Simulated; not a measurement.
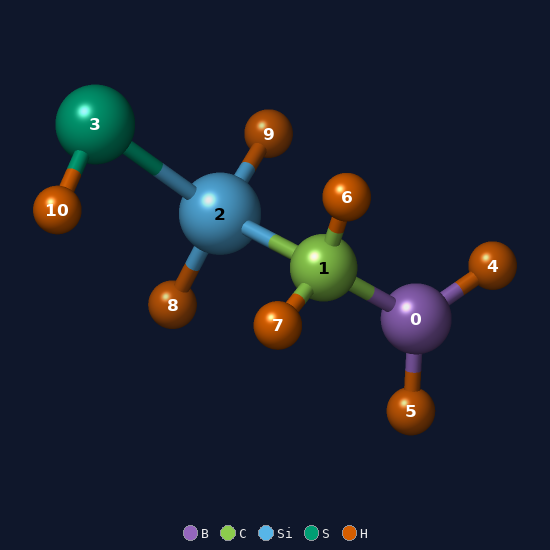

Starting geometry of the run. Atoms are numbered from 0, in the order of the input.

The calculation was set up as follows.

```yaml
crystal:
  periodic: [false, false, false]
  atoms:
    - {symbol: B, position_ang: [-1.059815, 1.541259, 0.012740]}
    - {symbol: C, position_ang: [-0.724353, 0.110857, -0.433055]}
    - {symbol: Si, position_ang: [0.963949, -0.341980, 0.283360]}
    - {symbol: S, position_ang: [1.648821, -2.232281, -0.446301]}
    - {symbol: H, position_ang: [-0.737073, 2.479746, -0.657545]}
    - {symbol: H, position_ang: [-1.589114, 1.745378, 1.067843]}
    - {symbol: H, position_ang: [-0.604539, -0.019094, -1.512322]}
    - {symbol: H, position_ang: [-1.394911, -0.654678, -0.028367]}
    - {symbol: H, position_ang: [0.890310, -0.356714, 1.765979]}
    - {symbol: H, position_ang: [2.013476, 0.609296, -0.156735]}
    - {symbol: H, position_ang: [0.658649, -2.938889, 0.125102]}
basis:
  gaussian: {orbitals: "6-31G*"}
hamiltonian: {xc: {name: revPBE}, dispersion: d3bj}
md: {timestep: 1 fs, n_steps: 20, ensemble: nvt_nose_hoover, temperature: 1000, initial_velocities: maxwell_boltzmann, seed: 620}
```

Command:

```sh
dft run in.yaml --threads 2 --pin off --events-out ev --progress --plain --max-ram 4352MiB
```

Result (its end):

```
mean field -20534.96794632 eV, -754.6461529262 hartree, gradient 9.3e-6 eV, S^2 0.000000; 1 other end points of the search recorded, 0 dependent functions left out
the calculation of the forces begins
reference -20534.96799034 eV, -754.6461545439 hartree; 24, 24 occupied and 58, 58 virtual orbitals, 1040 factors
md step    20: t =    20.00 fs  T =   634.2 K  F+E_penalty+E_count = -20535.57840184 eV  E_kin = 0.737751 eV  conserved = -20534.85036847 eV  (27 SCF iters, 3 dispersion substeps)
Total energy: -20535.57844586 eV, -754.6685883705 hartree
Atom 0 at    -1.041145     1.576664    -0.157547 Å, force    -1.805819     0.324479     0.517110 eV/Å
Atom 1 at    -0.719498     0.071341    -0.330401 Å, force     1.098184     0.221407    -1.335409 eV/Å
Atom 2 at     0.992627    -0.390496     0.381997 Å, force    -0.958958     0.231845     1.228399 eV/Å
Atom 3 at     1.597146    -2.179696    -0.527389 Å, force     0.223938    -1.925032     1.005165 eV/Å
Atom 4 at    -0.811614     2.410838    -1.026333 Å, force     0.389469    -0.308809     0.404229 eV/Å
Atom 5 at    -1.798438     1.945541     0.787597 Å, force     0.896924    -0.220458    -0.607617 eV/Å
Atom 6 at    -0.446769    -0.117929    -1.433882 Å, force    -0.569868    -0.080581     1.089657 eV/Å
Atom 7 at    -1.381745    -0.705690     0.072393 Å, force    -0.329160     0.097374    -0.038057 eV/Å
Atom 8 at     1.000673    -0.702315     1.892595 Å, force    -0.076288     0.398509    -0.625023 eV/Å
Atom 9 at     1.907113     0.668838     0.033906 Å, force     0.800696     0.775486    -0.141466 eV/Å
Atom 10 at     1.354031    -2.863810     0.711501 Å, force     0.330883     0.485780    -1.496988 eV/Å
Dipole moment:    -0.039317    -0.125036     0.169116 e Å
```

The calculation finished and met its thresholds.

The calculation behind this (11 atoms in its input) took 33 s of wall time on 2 threads of Arm Neoverse V1. The host was shared, and the program was a development build.
